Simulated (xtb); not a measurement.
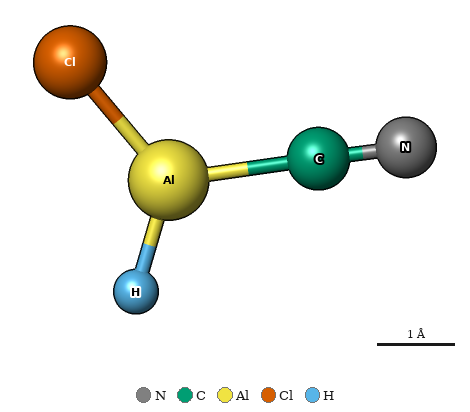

Figure 1. The input geometry (ball-and-stick view, seen on its broad side). Sticks mark near contacts. Bond lengths as drawn: Al–C 1.97 Å, Al–Cl 2.01 Å, Al–H 1.53 Å and C–N 1.15 Å.

**CHAlClN (charge −1): property calculation**

The run: property calculation of CHAlClN, charge −1, multiplicity 2. Method and program: GFN1-xTB, GBSA solvent dmso (xtb 6.7.1).

The geometry was optimised with GFN2-xTB.

**Input (mol.json)**
```
{
 "schema_name": "qcschema_molecule",
 "schema_version": 2,
 "symbols": [
  "N",
  "C",
  "Al",
  "Cl",
  "H"
 ],
 "geometry": [
  2.857984,
  -2.58729585,
  2.57521483,
  1.53870005,
  -1.34623711,
  1.36776487,
  -0.67544481,
  0.80845507,
  -0.72302622,
  -3.92212468,
  -0.51512422,
  -2.19070658,
  0.29518089,
  3.50111827,
  -1.10747966
 ],
 "molecular_charge": -1,
 "molecular_multiplicity": 2
}
```

Hardware: 1 thread of Intel Xeon @ 2.90GHz (Ice Lake), 192 GiB of memory available, shared host.

Command:
```bash
xtb mol.json --acc 0.01 --molden --pop --gbsa dmso --gfn 1 --vfukui -P 1 > out.txt 2> xtb.err
```

**Log**
```
* xtb version 6.7.1
   ID    Z sym.   atoms
    1    7 N      1
    2    6 C      2
    3   13 Al     3
    4   17 Cl     4
    5    1 H      5

           -------------------------------------------------
          |                Calculation Setup                |
           -------------------------------------------------

          program call               : xtb mol.json --acc 0.01 --molden --pop --gbsa dmso --gfn 1 --vfukui -P 1
          coordinate file            : mol.json
          omp threads                :                     1

           -------------------------------------------------
          |                 G F N 1 - x T B                 |
           -------------------------------------------------

      * Hamiltonian:
        H0-scaling (s, p, d)           1.850000    2.250000    2.000000
        zeta-weighting                 0.000000
      * Dispersion:
        s8                             2.400000
        a1                             0.630000
        a2                             5.000000
        s9                             0.000000
      * Repulsion:
        kExp                           1.500000
        rExp                           1.000000
      * Coulomb:
        alpha                          2.000000
        third order                    atomic
        anisotropic                    false
      * Halogen bond correction:
        rad-scale                      1.300000
        damping                        0.440000

      * Solvation model:               GBSA
        Solvent                        dmso
        Parameter file                 internal GFN1-xTB/GBSA
        Dielectric constant                4.7200E+01
        Reference state                gsolv [1 M gas/solution]
        Free energy shift                  4.2202E-03 Eh       2.6482E+00 kcal/mol
        Temperature                        2.9815E+02 K
        Density                            1.1000E+00 kg/L
        Solvent mass                       7.8130E+01 g/mol
        Interaction kernel             Still
        Born radius scaling (c1)           1.4775E+00
        Born radii integrator          GBOBC
        Born offset                        1.6583E-02 a0       3.1337E-02 AA
        H-bond correction              true
        Ion screening                  false
        Surface tension                    1.0000E-05 Eh       1.5569E+01 dyn/cm
        Grid points                               230 per atom

          ...................................................
          :                      SETUP                      :
          :.................................................:
          :  # basis functions                  30          :
          :  # atomic orbitals                  28          :
          :  # shells                           12          :
          :  # electrons                        21          :
          :  # halogen bonds                     1          :
          :  max. iterations                   250          :
          :  Hamiltonian                  GFN1-xTB          :
          :  restarted?                      false          :
          :  GBSA solvation                   true          :
          :  PC potential                    false          :
          :  electronic temp.          300.0000000     K    :
          :  accuracy                    0.0100000          :
          :  -> integral cutoff          0.4500000E+02      :
          :  -> integral neglect         0.1000000E-09      :
          :  -> SCF convergence          0.1000000E-07 Eh   :
          :  -> wf. convergence          0.2000000E-06 e    :
          :  Broyden damping             0.4000000          :
          :  net charge                         -1          :
          :  unpaired electrons                  0          :
          ...................................................

 iter      E             dE          RMSdq      gap      omega  full diag
   1    -11.7398400 -0.117398E+02  0.686E+00    0.63       0.0  T
   2    -11.7452956 -0.545554E-02  0.569E+00    0.13       1.0  T
   3    -11.7480656 -0.276999E-02  0.238E+00    0.49       1.0  T
   4    -11.7603009 -0.122354E-01  0.817E-01    0.10       1.0  T
   5    -11.7620720 -0.177109E-02  0.503E-01    0.02       1.0  T
   6    -11.7594699  0.260214E-02  0.909E-01    0.11       1.0  T
   7    -11.7628169 -0.334698E-02  0.275E-01    0.05       1.0  T
   8    -11.7631575 -0.340640E-03  0.431E-02    0.04       1.0  T
   9    -11.7631644 -0.691059E-05  0.165E-02    0.04       2.7  T
  10    -11.7631655 -0.108853E-05  0.590E-03    0.04       7.6  T
  11    -11.7631656 -0.141099E-06  0.232E-03    0.04      19.3  T
  12    -11.7631657 -0.232194E-07  0.616E-04    0.04      72.6  T
  13    -11.7631657 -0.135107E-08  0.295E-04    0.04     151.4  T
  14    -11.7631657 -0.401352E-09  0.432E-07    0.04  100000.0  T
  15    -11.7631657 -0.710543E-14  0.158E-06    0.04   28345.2  T

   *** convergence criteria satisfied after 15 iterations ***

         #    Occupation            Energy/Eh            Energy/eV
      -------------------------------------------------------------
         1        2.0000           -0.8828630             -24.0239
       ...           ...                  ...                  ...
         5        2.0000           -0.4687391             -12.7550
         6        2.0000           -0.4667558             -12.7011
         7        2.0000           -0.4402647             -11.9802
         8        2.0000           -0.4311917             -11.7333
         9        2.0000           -0.4267253             -11.6118
        10        2.0000           -0.3923712             -10.6770
        11        0.6700           -0.1871321              -5.0921 (HOMO)
        12        0.3300           -0.1857862              -5.0555 (LUMO)
        13        0.0000           -0.1712569              -4.6601
        14                         -0.0667322              -1.8159
        15                         -0.0162707              -0.4427
        16                         -0.0161975              -0.4408
       ...                                ...                  ...
        28                          1.2164244              33.1006
      -------------------------------------------------------------
                  HL-Gap            0.0013458 Eh            0.0366 eV
             Fermi-level           -0.2381054 Eh           -6.4792 eV

 SCC (total)                   0 d,  0 h,  0 min,  0.006 sec
 SCC setup                      ...        0 min,  0.000 sec (  3.385%)
 Dispersion                     ...        0 min,  0.000 sec (  0.379%)
 classical contributions        ...        0 min,  0.000 sec (  0.257%)
 integral evaluation            ...        0 min,  0.001 sec ( 22.232%)
 iterations                     ...        0 min,  0.002 sec ( 36.455%)
 molecular gradient             ...        0 min,  0.002 sec ( 35.305%)
 printout                       ...        0 min,  0.000 sec (  1.802%)

         :::::::::::::::::::::::::::::::::::::::::::::::::::::
         ::                     SUMMARY                     ::
         :::::::::::::::::::::::::::::::::::::::::::::::::::::
         :: total energy             -11.642389952634 Eh    ::
         :: total w/o Gsasa/hb       -11.635209618957 Eh    ::
         :: gradient norm              0.147043595497 Eh/a0 ::
         :: HOMO-LUMO gap              0.036621378303 eV    ::
         ::.................................................::
         :: SCC energy               -11.763165671050 Eh    ::
         :: -> electrostatic           0.119221378382 Eh    ::
         :: -> Gsolv                  -0.088349035770 Eh    ::
         ::    -> Gelec               -0.081168702093 Eh    ::
         ::    -> Gsasa               -0.011355777398 Eh    ::
         ::    -> Ghb                 -0.000044743542 Eh    ::
         ::    -> Gshift               0.004220187262 Eh    ::
         :: repulsion energy           0.122274724025 Eh    ::
         :: dispersion energy         -0.001499005609 Eh    ::
         :: halogen bond corr.         0.000000000000 Eh    ::
         :: add. restraining           0.000000000000 Eh    ::
         :: total charge              -1.000000000000 e     ::
         :::::::::::::::::::::::::::::::::::::::::::::::::::::

Fukui index Calculation

Run single point for reduced species

 iter      E             dE          RMSdq      gap      omega  full diag
   1    -11.9215036 -0.119215E+02  0.169E+00    0.04       0.0  T
   2    -11.9309937 -0.949010E-02  0.241E+00    0.34       1.0  T
   3    -11.9331147 -0.212103E-02  0.213E+00    0.25       1.0  T
   4    -11.9168872  0.162275E-01  0.218E+00    0.02       1.0  T
   5    -11.9461301 -0.292429E-01  0.131E+00    0.24       1.0  T
   6    -11.8691661  0.769639E-01  0.441E+00    0.07       1.0  T
   7    -11.9460629 -0.768968E-01  0.112E+00    0.16       1.0  T
   8    -11.9477319 -0.166897E-02  0.119E+00    0.18       1.0  T
   9    -11.9407116  0.702033E-02  0.118E+00    0.13       1.0  T
  10   -149.5774486 -0.137637E+03  0.465E+01    4.71       1.0  T
  11   -145.0742570  0.450319E+01  0.468E+01    4.63       1.0  T
  12   -142.5428944  0.253136E+01  0.469E+01    4.50       1.0  T
  13   -137.9804517  0.456244E+01  0.468E+01    4.21       1.0  T
  14   -131.4213074  0.655914E+01  0.465E+01    2.80       1.0  T
  15    -16.2731827  0.115148E+03  0.136E+01    0.53       1.0  T
  16   -164.9038745 -0.148631E+03  0.872E+01    0.29       1.0  T
  17   -165.4364300 -0.532555E+00  0.922E+01    0.36       1.0  T
  18   -165.3965139  0.399161E-01  0.918E+01    0.35       1.0  T
  19   -164.9986650  0.397849E+00  0.874E+01    0.35       1.0  T
  20   -164.8966041  0.102061E+00  0.864E+01    0.53       1.0  T
  21   -162.3623086  0.253430E+01  0.822E+01    0.38       1.0  T
  22    -23.8763900  0.138486E+03  0.333E+01    1.64       1.0  T
  23   -165.5241647 -0.141648E+03  0.990E+01    0.29       1.0  T
  24   -162.4660597  0.305811E+01  0.837E+01    0.08       1.0  T
  25   -163.4969998 -0.103094E+01  0.866E+01    0.09       1.0  T
  26    -11.3095564  0.152187E+03  0.127E+01    0.17       1.0  T
  27   -158.0434608 -0.146734E+03  0.420E+01    0.38       1.0  T
  28   -166.8481281 -0.880467E+01  0.273E+01    1.00       1.0  T
  29   -168.0383715 -0.119024E+01  0.188E+01    2.20       1.0  T
  30   -166.6486744  0.138970E+01  0.163E+01    1.11       1.0  T
  31   -167.5758285 -0.927154E+00  0.185E+01    1.27       1.0  T
  32   -167.4858095  0.900190E-01  0.212E+01    4.37       1.0  T
  33   -166.4850176  0.100079E+01  0.178E+01    0.15       1.0  T
  34   -166.6241845 -0.139167E+00  0.171E+01    0.30       1.0  T
  35   -166.6091299  0.150546E-01  0.174E+01    0.33       1.0  T
  36   -166.7473897 -0.138260E+00  0.172E+01    0.49       1.0  T
  37   -167.0287171 -0.281327E+00  0.167E+01    0.70       1.0  T
  38   -167.5089831 -0.480266E+00  0.164E+01    1.07       1.0  T
  39   -167.7298953 -0.220912E+00  0.166E+01    1.22       1.0  T
  40   -167.7528353 -0.229400E-01  0.175E+01    1.26       1.0  T
  41   -167.8379343 -0.850989E-01  0.176E+01    1.29       1.0  T
  42   -167.3063291  0.531605E+00  0.182E+01    0.65       1.0  T
  43   -167.3381645 -0.318353E-01  0.180E+01    0.67       1.0  T
  44   -167.0613488  0.276816E+00  0.186E+01    0.42       1.0  T
  45   -167.0451865  0.161623E-01  0.187E+01    0.41       1.0  T
  46   -167.2788426 -0.233656E+00  0.181E+01    0.56       1.0  T
  47   -167.6131458 -0.334303E+00  0.167E+01    0.70       1.0  T
  48   -167.7001082 -0.869625E-01  0.148E+01    0.62       1.0  T
  49   -167.8726482 -0.172540E+00  0.124E+01    0.65       1.0  T
  50   -168.0084249 -0.135777E+00  0.102E+01    0.71       1.0  T
  51   -168.1384542 -0.130029E+00  0.829E+00    0.84       1.0  T
  52   -168.1505613 -0.121071E-01  0.670E+00    0.90       1.0  T
  53   -168.1562738 -0.571251E-02  0.550E+00    1.28       1.0  T
  54   -167.8321805  0.324093E+00  0.477E+00    0.86       1.0  T
  55   -167.7680512  0.641292E-01  0.480E+00    1.95       1.0  T
  56   -167.7305994  0.374519E-01  0.425E+00    0.92       1.0  T
  57   -168.0272711 -0.296672E+00  0.300E+00    1.72       1.0  T
  58   -168.0498746 -0.226035E-01  0.222E+00    1.07       1.0  T
  59   -168.1453670 -0.954924E-01  0.191E+00    1.58       1.0  T
  60   -168.1282503  0.171167E-01  0.161E+00    1.19       1.0  T
  61   -168.2046789 -0.764286E-01  0.113E+00    1.45       1.0  T
  62   -168.1855490  0.191300E-01  0.106E+00    1.24       1.0  T
  63   -168.2180663 -0.325174E-01  0.730E-01    1.37       1.0  T
  64   -168.2071969  0.108694E-01  0.739E-01    1.28       1.0  T
  65   -168.2178993 -0.107024E-01  0.566E-01    1.33       1.0  T
  66   -168.2138534  0.404593E-02  0.559E-01    1.30       1.0  T
  67   -168.2172558 -0.340237E-02  0.461E-01    1.32       1.0  T
  68   -168.2162715  0.984224E-03  0.415E-01    1.31       1.0  T
  69   -168.2180832 -0.181169E-02  0.299E-01    1.32       1.0  T
  70   -168.2180943 -0.110224E-04  0.215E-01    1.32       1.0  T
  71   -168.2186812 -0.586923E-03  0.110E-01    1.33       1.0  T
  72   -168.2187057 -0.244869E-04  0.591E-02    1.32       1.0  T
  73   -168.2187570 -0.513391E-04  0.218E-02    1.33       2.1  T
  74   -168.2187571 -0.115164E-06  0.897E-03    1.33       5.0  T
  75   -168.2187588 -0.167368E-05  0.254E-03    1.33      17.6  T
  76   -168.2187590 -0.203484E-06  0.739E-04    1.33      60.5  T
  77   -168.2187590 -0.175003E-07  0.209E-04    1.33     214.2  T
  78   -168.2187590 -0.434852E-10  0.152E-05    1.33    2940.6  T
  79   -168.2187590 -0.994760E-12  0.310E-06    1.33   14424.7  T
  80   -168.2187590 -0.568434E-13  0.495E-07    1.33   90338.7  T
  81   -168.2187590 -0.397904E-12  0.193E-07    1.33  100000.0  T
     SCC iter.                  ...        0 min,  0.012 sec
     gradient                   ...        0 min,  0.002 sec

Run single point for oxidized species

 iter      E             dE          RMSdq      gap      omega  full diag
   1    -11.5384935 -0.115385E+02  0.169E+00    5.58       0.0  T
   2    -11.5430122 -0.451863E-02  0.127E+00    5.53       1.0  T
   3    -11.5442837 -0.127159E-02  0.652E-01    5.50       1.0  T
   4    -11.5445194 -0.235657E-03  0.365E-01    5.46       1.0  T
   5    -11.5445447 -0.252930E-04  0.149E-01    5.48       1.0  T
   6    -11.5446080 -0.632777E-04  0.542E-02    5.47       1.0  T
   7    -11.5446164 -0.840591E-05  0.219E-02    5.47       2.0  T
   8    -11.5446176 -0.122514E-05  0.148E-03    5.47      30.3  T
   9    -11.5446176  0.511543E-08  0.204E-03    5.47      21.9  T
  10    -11.5446176 -0.120615E-07  0.102E-04    5.47     439.0  T
  11    -11.5446176 -0.356017E-10  0.241E-05    5.47    1856.5  T
  12    -11.5446176 -0.179057E-11  0.430E-07    5.47  100000.0  T
  13    -11.5446176  0.000000E+00  0.887E-09    5.47  100000.0  T
     SCC iter.                  ...        0 min,  0.002 sec
     gradient                   ...        0 min,  0.004 sec

Fukui functions:
     #        f(+)     f(-)     f(0)
     1N      -5.392    0.209   -2.592
     2C      -3.446    0.096   -1.675
     3Al     16.590    0.371    8.481
     4Cl     -5.033    0.216   -2.409
     5H      -1.719    0.108   -0.805
           -------------------------------------------------
          |                Property Printout                |
           -------------------------------------------------

    * Orbital Energies and Occupations

         #    Occupation            Energy/Eh            Energy/eV
      -------------------------------------------------------------
         1        2.0000           -0.8828630             -24.0239
         2        2.0000           -0.6810009             -18.5310
         3        2.0000           -0.5120314             -13.9331
         4        2.0000           -0.4803992             -13.0723
         5        2.0000           -0.4687391             -12.7550
         6        2.0000           -0.4667558             -12.7011
         7        2.0000           -0.4402647             -11.9802
         8        2.0000           -0.4311917             -11.7333
         9        2.0000           -0.4267253             -11.6118
        10        2.0000           -0.3923712             -10.6770
        11        0.6700           -0.1871321              -5.0921 (HOMO)
        12        0.3300           -0.1857862              -5.0555 (LUMO)
        13        0.0000           -0.1712569              -4.6601
        14                         -0.0667322              -1.8159
        15                         -0.0162707              -0.4427
        16                         -0.0161975              -0.4408
        17                         -0.0122371              -0.3330
        18                         -0.0103308              -0.2811
        19                         -0.0020045              -0.0545
        20                          0.0046517               0.1266
        21                          0.0484432               1.3182
        22                          0.0711174               1.9352
       ...                                ...                  ...
        28                          1.2164244              33.1006
      -------------------------------------------------------------
                  HL-Gap            0.0013458 Eh            0.0366 eV
             Fermi-level           -0.2381054 Eh           -6.4792 eV

  Mulliken/CM5 charges         n(s)   n(p)   n(d)
     1N    -0.51709 -0.63830   1.673  3.844  0.000
     2C     0.00911  0.15690   1.202  2.789  0.000
     3Al    0.01461 -0.14687   1.354  1.077  0.555
     4Cl   -0.32249 -0.27334   1.862  5.440  0.020
     5H    -0.18413 -0.09839   1.184  0.000  0.000

Wiberg/Mayer (AO) data.
largest (>0.10) Wiberg bond orders for each atom

 ---------------------------------------------------------------------------
     #   Z sym  total        # sym  WBO       # sym  WBO       # sym  WBO
 ---------------------------------------------------------------------------
     1   7 N    2.770 --     2 C    2.580     3 Al   0.167
     2   6 C    3.529 --     1 N    2.580     3 Al   0.878
     3  13 Al   3.011 --     4 Cl   1.139     2 C    0.878     5 H    0.827
                             1 N    0.167
     4  17 Cl   1.201 --     3 Al   1.139
     5   1 H    0.910 --     3 Al   0.827
 ---------------------------------------------------------------------------

Topologies differ in total number of bonds
Writing topology from bond orders to xtbtopo.mol

MOs/occ written to file <molden.input>

 dipole moment from electron density (au)
     X       Y       Z
  -0.4035   1.2082  -0.5224  total (Debye):    3.499

           -------------------------------------------------
          | TOTAL ENERGY              -11.642389952634 Eh   |
          | GRADIENT NORM               0.147043595497 Eh/α |
          | HOMO-LUMO GAP               0.036621378303 eV   |
           -------------------------------------------------

------------------------------------------------------------------------
------------------------------------------------------------------------
 total:
 *  cpu-time:     0 d,  0 h,  0 min,  0.040 sec
 * ratio c/w:     0.999 speedup
 SCF:
 *  cpu-time:     0 d,  0 h,  0 min,  0.006 sec
 * ratio c/w:     1.000 speedup
```

**Standard error**
```
normal termination of xtb
```

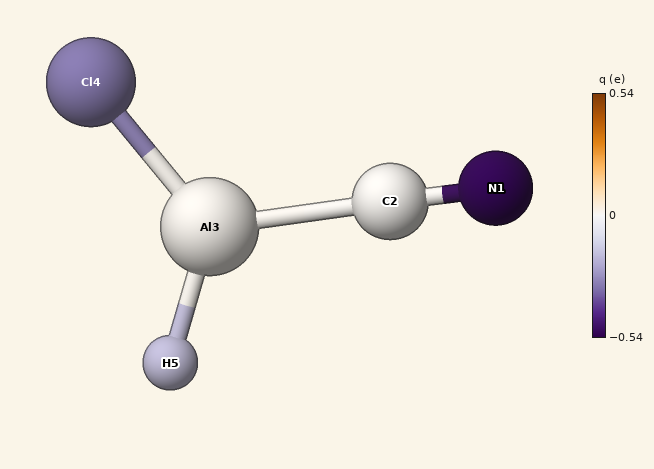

Figure 2. Mulliken charges, as the colour of each atom (ball-and-stick view, seen on its broad side; atoms are numbered from 1 in the order of the input). By element: N −0.52, C +0.01, Al +0.01, Cl −0.32 and H −0.18 e.

**Summary**

- outcome: converged
- electrons treated: 21
- total energy: −11.642390 hartree
- dispersion energy: −0.001499 hartree
- solvation energy: −0.088349 hartree
- basis functions: 30
- peak memory: 0.071 GiB

Settings noted for this run: method = gfn1-xtb; task = vfukui; x = {"accuracy": 0.01}; geo = {"prev": 1}; partner = anion; sm = GBSA; solvent = dmso.
